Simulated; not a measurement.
## Run report: BNH$_{5}$ClOF$_{2}$, molecular dynamics (part 1 of 3)

System: BNH$_{5}$ClOF$_{2}$.
Method: RKS PBE0/def2-SVP.

It belongs to a series of runs on one base structure; here: dynamics from the highest image of the converged band.

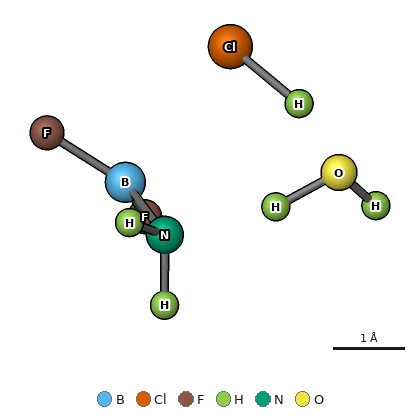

*The structure as given in the input (ball-and-stick view, seen at a tilt).*

Summary

| quantity | value |
| --- | --- |
| outcome | finished |
| mean temperature over the second half | 701 K |
| trajectory | 200 steps, 100 fs |
| ensemble | nve |
| temperature in the input | 300.0 K |
| time step | 0.5 fs |
| potential energy (last step) | −22231.3380 eV |
| mean-field energy (last step) | −22231.3380 eV |
| largest force (length of the vector) (last step) | 2.647 eV/Å |
| hardware | 2 threads of AMD EPYC (Zen 4), 16 GiB of memory available, shared host |
| wall time | 6.5 min (CPU time 13 min) |
| peak memory | 0.28 GiB |

Remarks

So short a trajectory is not equilibrated.

The input
```yaml
crystal:
  periodic: [false, false, false]
  atoms:
    - { symbol: B, position_ang: [-0.616735, -1.198484, -0.056717] }
    - { symbol: Cl, position_ang: [1.70049, -1.025752, 0.701912] }
    - { symbol: F, position_ang: [-0.431648, -2.293724, -0.78872] }
    - { symbol: F, position_ang: [-1.200478, -1.31483, 1.136252] }
    - { symbol: H, position_ang: [0.285738, 1.199377, -0.123881] }
    - { symbol: "N", position_ang: [-0.781611, 0.104372, -0.731807] }
    - { symbol: H, position_ang: [1.564985, 0.432933, 0.590911] }
    - { symbol: O, position_ang: [1.085571, 1.620905, 0.3566] }
    - { symbol: H, position_ang: [-0.647093, 0.043285, -1.739176] }
    - { symbol: H, position_ang: [-1.704986, 0.495424, -0.549664] }
    - { symbol: H, position_ang: [0.745865, 1.936494, 1.204389] }
basis:
  gaussian: { orbitals: def2-SVP }
hamiltonian:
  xc: pbe0
md:
  timestep: 0.5
  n_steps: 200
  ensemble: nve
  temperature: 300.0
  initial_velocities: maxwell_boltzmann
  seed: 11683
```

Launch command:
```bash
dft run input.yaml --threads 2 --pin off --max-ram 3072MiB --backend cpu --events-out ev --progress --plain --runs-dir out
```

Log
```
Engine: dft, x86_64-unknown-linux-gnu
Functional definition: PBE0
  parameter a = 0.25
  parameter kappa = 0.804
  parameter beta = 0.06672455060314922
  exchange = (1 - a)*pbe_x(kappa = kappa, mu = beta*pi^2/3) + a*exact_x
  correlation = pbe_c(beta = beta)
1191 factors; integrals over basis functions are off by at most 5.7e-4 eV
mean field evaluation 1: about -22223.9138 eV, gradient 6.3e1 eV
mean field evaluation 2: about -22220.2620 eV, gradient 7.7e1 eV
mean field evaluation 4: about -22230.5950 eV, gradient 2.0e0 eV
mean field evaluation 8: about -22230.6660 eV, gradient 2.8e-1 eV
mean field evaluation 16: about -22230.6661 eV, gradient 8.3e-6 eV
mean field -22230.66612883 eV, -816.9619117478 hartree, gradient 8.7e-6 eV, S^2 0.000000; 0 other end points of the search recorded, 0 dependent functions left out
the calculation of the forces begins
reference -22230.66615187 eV, -816.9619125946 hartree; 30, 30 occupied and 83, 83 virtual orbitals, 1191 factors
md step     0: t =     0.00 fs  T =   300.0 K  F+E_penalty+E_count = -22230.66612883 eV  E_kin = 0.349002 eV  conserved = -22230.31712683 eV  (28 SCF iters)
these checks for a lower state are left out or cut short: starts, cluster_reference, orbital_swaps, neighbouring_geometries, increment
1191 factors; integrals over basis functions are off by at most 5.6e-4 eV
mean field -22230.66031930 eV, -816.9616982515 hartree, gradient 1.2e-5 eV, S^2 0.000000; 0 other end points of the search recorded, 0 dependent functions left out
the calculation of the forces begins
reference -22230.66034234 eV, -816.9616990981 hartree; 30, 30 occupied and 83, 83 virtual orbitals, 1191 factors
md step     1: t =     0.50 fs  T =   295.1 K  F+E_penalty+E_count = -22230.66031930 eV  E_kin = 0.343295 eV  conserved = -22230.31702416 eV  (32 SCF iters)
[... from here on the SCF iterations and repeated set-up lines of each step are left out, up to the last step ...]
md step     2: t =     1.00 fs  T =   282.1 K  F+E_penalty+E_count = -22230.64481018 eV  E_kin = 0.328135 eV  conserved = -22230.31667557 eV  (32 SCF iters)
md step     3: t =     1.50 fs  T =   265.5 K  F+E_penalty+E_count = -22230.62511025 eV  E_kin = 0.308856 eV  conserved = -22230.31625431 eV  (32 SCF iters)
md step     4: t =     2.00 fs  T =   250.8 K  F+E_penalty+E_count = -22230.60777658 eV  E_kin = 0.291788 eV  conserved = -22230.31598898 eV  (32 SCF iters)
md step     5: t =     2.50 fs  T =   241.5 K  F+E_penalty+E_count = -22230.59695100 eV  E_kin = 0.280941 eV  conserved = -22230.31600958 eV  (32 SCF iters)
md step     6: t =     3.00 fs  T =   237.4 K  F+E_penalty+E_count = -22230.59239451 eV  E_kin = 0.276136 eV  conserved = -22230.31625836 eV  (32 SCF iters)
md step     7: t =     3.50 fs  T =   235.3 K  F+E_penalty+E_count = -22230.59031089 eV  E_kin = 0.273757 eV  conserved = -22230.31655357 eV  (32 SCF iters)
md step     8: t =     4.00 fs  T =   231.5 K  F+E_penalty+E_count = -22230.58606108 eV  E_kin = 0.269329 eV  conserved = -22230.31673200 eV  (32 SCF iters)
md step     9: t =     4.50 fs  T =   223.5 K  F+E_penalty+E_count = -22230.57671260 eV  E_kin = 0.259983 eV  conserved = -22230.31672938 eV  (32 SCF iters)
md step    10: t =     5.00 fs  T =   211.1 K  F+E_penalty+E_count = -22230.56213590 eV  E_kin = 0.245564 eV  conserved = -22230.31657177 eV  (32 SCF iters)
md step    11: t =     5.50 fs  T =   196.3 K  F+E_penalty+E_count = -22230.54468742 eV  E_kin = 0.228358 eV  conserved = -22230.31632943 eV  (32 SCF iters)
md step    12: t =     6.00 fs  T =   182.3 K  F+E_penalty+E_count = -22230.52811972 eV  E_kin = 0.212032 eV  conserved = -22230.31608767 eV  (31 SCF iters)
md step    13: t =     6.50 fs  T =   172.1 K  F+E_penalty+E_count = -22230.51619589 eV  E_kin = 0.200260 eV  conserved = -22230.31593547 eV  (24 SCF iters)
md step    14: t =     7.00 fs  T =   167.9 K  F+E_penalty+E_count = -22230.51125878 eV  E_kin = 0.195313 eV  conserved = -22230.31594578 eV  (25 SCF iters)
md step    15: t =     7.50 fs  T =   169.3 K  F+E_penalty+E_count = -22230.51310862 eV  E_kin = 0.196972 eV  conserved = -22230.31613689 eV  (25 SCF iters)
md step    16: t =     8.00 fs  T =   173.9 K  F+E_penalty+E_count = -22230.51877589 eV  E_kin = 0.202337 eV  conserved = -22230.31643854 eV  (32 SCF iters)
md step    17: t =     8.50 fs  T =   177.9 K  F+E_penalty+E_count = -22230.52365928 eV  E_kin = 0.206957 eV  conserved = -22230.31670243 eV  (32 SCF iters)
md step    18: t =     9.00 fs  T =   178.0 K  F+E_penalty+E_count = -22230.52381309 eV  E_kin = 0.207039 eV  conserved = -22230.31677447 eV  (27 SCF iters)
md step    19: t =     9.50 fs  T =   173.3 K  F+E_penalty+E_count = -22230.51825661 eV  E_kin = 0.201658 eV  conserved = -22230.31659875 eV  (31 SCF iters)
md step    20: t =    10.00 fs  T =   166.3 K  F+E_penalty+E_count = -22230.50974964 eV  E_kin = 0.193470 eV  conserved = -22230.31628004 eV  (32 SCF iters)
md step    21: t =    10.50 fs  T =   160.9 K  F+E_penalty+E_count = -22230.50315829 eV  E_kin = 0.187126 eV  conserved = -22230.31603182 eV  (24 SCF iters)
md step    22: t =    11.00 fs  T =   160.1 K  F+E_penalty+E_count = -22230.50225075 eV  E_kin = 0.186232 eV  conserved = -22230.31601880 eV  (24 SCF iters)
md step    23: t =    11.50 fs  T =   164.2 K  F+E_penalty+E_count = -22230.50723157 eV  E_kin = 0.191000 eV  conserved = -22230.31623170 eV  (23 SCF iters)
md step    24: t =    12.00 fs  T =   170.5 K  F+E_penalty+E_count = -22230.51484048 eV  E_kin = 0.198325 eV  conserved = -22230.31651526 eV  (32 SCF iters)
md step    25: t =    12.50 fs  T =   175.3 K  F+E_penalty+E_count = -22230.52063957 eV  E_kin = 0.203933 eV  conserved = -22230.31670686 eV  (32 SCF iters)
md step    26: t =    13.00 fs  T =   176.0 K  F+E_penalty+E_count = -22230.52150444 eV  E_kin = 0.204767 eV  conserved = -22230.31673753 eV  (32 SCF iters)
md step    27: t =    13.50 fs  T =   172.0 K  F+E_penalty+E_count = -22230.51678110 eV  E_kin = 0.200150 eV  conserved = -22230.31663126 eV  (32 SCF iters)
md step    28: t =    14.00 fs  T =   164.7 K  F+E_penalty+E_count = -22230.50801559 eV  E_kin = 0.191564 eV  conserved = -22230.31645130 eV  (32 SCF iters)
md step    29: t =    14.50 fs  T =   156.2 K  F+E_penalty+E_count = -22230.49799768 eV  E_kin = 0.181737 eV  conserved = -22230.31626046 eV  (32 SCF iters)
md step    30: t =    15.00 fs  T =   149.3 K  F+E_penalty+E_count = -22230.48974228 eV  E_kin = 0.173631 eV  conserved = -22230.31611166 eV  (25 SCF iters)
md step    31: t =    15.50 fs  T =   145.7 K  F+E_penalty+E_count = -22230.48559345 eV  E_kin = 0.169540 eV  conserved = -22230.31605378 eV  (25 SCF iters)
md step    32: t =    16.00 fs  T =   146.4 K  F+E_penalty+E_count = -22230.48643292 eV  E_kin = 0.170311 eV  conserved = -22230.31612223 eV  (25 SCF iters)
md step    33: t =    16.50 fs  T =   150.3 K  F+E_penalty+E_count = -22230.49117128 eV  E_kin = 0.174864 eV  conserved = -22230.31630719 eV  (31 SCF iters)
md step    34: t =    17.00 fs  T =   155.1 K  F+E_penalty+E_count = -22230.49697979 eV  E_kin = 0.180453 eV  conserved = -22230.31652677 eV  (32 SCF iters)
md step    35: t =    17.50 fs  T =   158.1 K  F+E_penalty+E_count = -22230.50059692 eV  E_kin = 0.183947 eV  conserved = -22230.31665021 eV  (32 SCF iters)
md step    36: t =    18.00 fs  T =   157.9 K  F+E_penalty+E_count = -22230.50029829 eV  E_kin = 0.183715 eV  conserved = -22230.31658306 eV  (32 SCF iters)
md step    37: t =    18.50 fs  T =   155.5 K  F+E_penalty+E_count = -22230.49724538 eV  E_kin = 0.180887 eV  conserved = -22230.31635847 eV  (27 SCF iters)
md step    38: t =    19.00 fs  T =   153.7 K  F+E_penalty+E_count = -22230.49491615 eV  E_kin = 0.178779 eV  conserved = -22230.31613752 eV  (31 SCF iters)
md step    39: t =    19.50 fs  T =   155.2 K  F+E_penalty+E_count = -22230.49668804 eV  E_kin = 0.180603 eV  conserved = -22230.31608474 eV  (31 SCF iters)
md step    40: t =    20.00 fs  T =   160.9 K  F+E_penalty+E_count = -22230.50340190 eV  E_kin = 0.187174 eV  conserved = -22230.31622806 eV  (32 SCF iters)
md step    41: t =    20.50 fs  T =   168.9 K  F+E_penalty+E_count = -22230.51292533 eV  E_kin = 0.196478 eV  conserved = -22230.31644729 eV  (32 SCF iters)
md step    42: t =    21.00 fs  T =   176.5 K  F+E_penalty+E_count = -22230.52189681 eV  E_kin = 0.205304 eV  conserved = -22230.31659281 eV  (31 SCF iters)
md step    43: t =    21.50 fs  T =   181.7 K  F+E_penalty+E_count = -22230.52797255 eV  E_kin = 0.211375 eV  conserved = -22230.31659769 eV  (32 SCF iters)
md step    44: t =    22.00 fs  T =   184.3 K  F+E_penalty+E_count = -22230.53091144 eV  E_kin = 0.214418 eV  conserved = -22230.31649354 eV  (32 SCF iters)
md step    45: t =    22.50 fs  T =   185.5 K  F+E_penalty+E_count = -22230.53217858 eV  E_kin = 0.215821 eV  conserved = -22230.31635807 eV  (32 SCF iters)
md step    46: t =    23.00 fs  T =   187.0 K  F+E_penalty+E_count = -22230.53379329 eV  E_kin = 0.217535 eV  conserved = -22230.31625867 eV  (32 SCF iters)
md step    47: t =    23.50 fs  T =   190.0 K  F+E_penalty+E_count = -22230.53726334 eV  E_kin = 0.221034 eV  conserved = -22230.31622961 eV  (32 SCF iters)
md step    48: t =    24.00 fs  T =   194.9 K  F+E_penalty+E_count = -22230.54301196 eV  E_kin = 0.226738 eV  conserved = -22230.31627351 eV  (32 SCF iters)
md step    49: t =    24.50 fs  T =   201.1 K  F+E_penalty+E_count = -22230.55030065 eV  E_kin = 0.233925 eV  conserved = -22230.31637582 eV  (32 SCF iters)
md step    50: t =    25.00 fs  T =   207.1 K  F+E_penalty+E_count = -22230.55747453 eV  E_kin = 0.240966 eV  conserved = -22230.31650808 eV  (32 SCF iters)
md step    51: t =    25.50 fs  T =   211.3 K  F+E_penalty+E_count = -22230.56245745 eV  E_kin = 0.245835 eV  conserved = -22230.31662245 eV  (32 SCF iters)
md step    52: t =    26.00 fs  T =   212.2 K  F+E_penalty+E_count = -22230.56354593 eV  E_kin = 0.246893 eV  conserved = -22230.31665322 eV  (32 SCF iters)
md step    53: t =    26.50 fs  T =   209.6 K  F+E_penalty+E_count = -22230.56042323 eV  E_kin = 0.243873 eV  conserved = -22230.31654995 eV  (32 SCF iters)
md step    54: t =    27.00 fs  T =   205.0 K  F+E_penalty+E_count = -22230.55485205 eV  E_kin = 0.238515 eV  conserved = -22230.31633697 eV  (29 SCF iters)
md step    55: t =    27.50 fs  T =   201.2 K  F+E_penalty+E_count = -22230.55020693 eV  E_kin = 0.234074 eV  conserved = -22230.31613307 eV  (31 SCF iters)
md step    56: t =    28.00 fs  T =   200.8 K  F+E_penalty+E_count = -22230.54964868 eV  E_kin = 0.233575 eV  conserved = -22230.31607408 eV  (32 SCF iters)
md step    57: t =    28.50 fs  T =   204.5 K  F+E_penalty+E_count = -22230.55411615 eV  E_kin = 0.237924 eV  conserved = -22230.31619194 eV  (32 SCF iters)
md step    58: t =    29.00 fs  T =   211.0 K  F+E_penalty+E_count = -22230.56185721 eV  E_kin = 0.245473 eV  conserved = -22230.31638427 eV  (32 SCF iters)
md step    59: t =    29.50 fs  T =   217.8 K  F+E_penalty+E_count = -22230.56993436 eV  E_kin = 0.253426 eV  conserved = -22230.31650863 eV  (32 SCF iters)
md step    60: t =    30.00 fs  T =   223.4 K  F+E_penalty+E_count = -22230.57636495 eV  E_kin = 0.259871 eV  conserved = -22230.31649358 eV  (32 SCF iters)
md step    61: t =    30.50 fs  T =   227.7 K  F+E_penalty+E_count = -22230.58125740 eV  E_kin = 0.264889 eV  conserved = -22230.31636827 eV  (32 SCF iters)
md step    62: t =    31.00 fs  T =   232.3 K  F+E_penalty+E_count = -22230.58644376 eV  E_kin = 0.270227 eV  conserved = -22230.31621693 eV  (32 SCF iters)
md step    63: t =    31.50 fs  T =   239.1 K  F+E_penalty+E_count = -22230.59422285 eV  E_kin = 0.278101 eV  conserved = -22230.31612140 eV  (31 SCF iters)
md step    64: t =    32.00 fs  T =   249.2 K  F+E_penalty+E_count = -22230.60608412 eV  E_kin = 0.289957 eV  conserved = -22230.31612750 eV  (31 SCF iters)
md step    65: t =    32.50 fs  T =   262.8 K  F+E_penalty+E_count = -22230.62196567 eV  E_kin = 0.305729 eV  conserved = -22230.31623715 eV  (31 SCF iters)
md step    66: t =    33.00 fs  T =   278.3 K  F+E_penalty+E_count = -22230.64020842 eV  E_kin = 0.323796 eV  conserved = -22230.31641274 eV  (32 SCF iters)
md step    67: t =    33.50 fs  T =   293.6 K  F+E_penalty+E_count = -22230.65813640 eV  E_kin = 0.341545 eV  conserved = -22230.31659134 eV  (31 SCF iters)
md step    68: t =    34.00 fs  T =   306.3 K  F+E_penalty+E_count = -22230.67306059 eV  E_kin = 0.356361 eV  conserved = -22230.31669988 eV  (31 SCF iters)
md step    69: t =    34.50 fs  T =   315.3 K  F+E_penalty+E_count = -22230.68342970 eV  E_kin = 0.366751 eV  conserved = -22230.31667847 eV  (31 SCF iters)
md step    70: t =    35.00 fs  T =   320.8 K  F+E_penalty+E_count = -22230.68973435 eV  E_kin = 0.373220 eV  conserved = -22230.31651443 eV  (31 SCF iters)
md step    71: t =    35.50 fs  T =   325.2 K  F+E_penalty+E_count = -22230.69464665 eV  E_kin = 0.378375 eV  conserved = -22230.31627116 eV  (31 SCF iters)
md step    72: t =    36.00 fs  T =   331.7 K  F+E_penalty+E_count = -22230.70197238 eV  E_kin = 0.385891 eV  conserved = -22230.31608160 eV  (31 SCF iters)
md step    73: t =    36.50 fs  T =   342.6 K  F+E_penalty+E_count = -22230.71460081 eV  E_kin = 0.398529 eV  conserved = -22230.31607162 eV  (28 SCF iters)
md step    74: t =    37.00 fs  T =   357.9 K  F+E_penalty+E_count = -22230.73264401 eV  E_kin = 0.416392 eV  conserved = -22230.31625248 eV  (31 SCF iters)
md step    75: t =    37.50 fs  T =   375.5 K  F+E_penalty+E_count = -22230.75329949 eV  E_kin = 0.436803 eV  conserved = -22230.31649654 eV  (31 SCF iters)
md step    76: t =    38.00 fs  T =   392.1 K  F+E_penalty+E_count = -22230.77277253 eV  E_kin = 0.456141 eV  conserved = -22230.31663104 eV  (31 SCF iters)
md step    77: t =    38.50 fs  T =   406.0 K  F+E_penalty+E_count = -22230.78888592 eV  E_kin = 0.472326 eV  conserved = -22230.31655973 eV  (30 SCF iters)
md step    78: t =    39.00 fs  T =   418.0 K  F+E_penalty+E_count = -22230.80259648 eV  E_kin = 0.486293 eV  conserved = -22230.31630344 eV  (31 SCF iters)
md step    79: t =    39.50 fs  T =   431.3 K  F+E_penalty+E_count = -22230.81775958 eV  E_kin = 0.501801 eV  conserved = -22230.31595849 eV  (31 SCF iters)
md step    80: t =    40.00 fs  T =   450.5 K  F+E_penalty+E_count = -22230.83970191 eV  E_kin = 0.524066 eV  conserved = -22230.31563548 eV  (31 SCF iters)
md step    81: t =    40.50 fs  T =   479.7 K  F+E_penalty+E_count = -22230.87350933 eV  E_kin = 0.558082 eV  conserved = -22230.31542696 eV  (31 SCF iters)
md step    82: t =    41.00 fs  T =   521.9 K  F+E_penalty+E_count = -22230.92258464 eV  E_kin = 0.607180 eV  conserved = -22230.31540431 eV  (30 SCF iters)
md step    83: t =    41.50 fs  T =   577.6 K  F+E_penalty+E_count = -22230.98757272 eV  E_kin = 0.671936 eV  conserved = -22230.31563624 eV  (31 SCF iters)
md step    84: t =    42.00 fs  T =   644.0 K  F+E_penalty+E_count = -22231.06544333 eV  E_kin = 0.749232 eV  conserved = -22230.31621150 eV  (31 SCF iters)
md step    85: t =    42.50 fs  T =   714.5 K  F+E_penalty+E_count = -22231.14842270 eV  E_kin = 0.831169 eV  conserved = -22230.31725328 eV  (31 SCF iters)
md step    86: t =    43.00 fs  T =   776.8 K  F+E_penalty+E_count = -22231.22261049 eV  E_kin = 0.903726 eV  conserved = -22230.31888463 eV  (31 SCF iters)
```
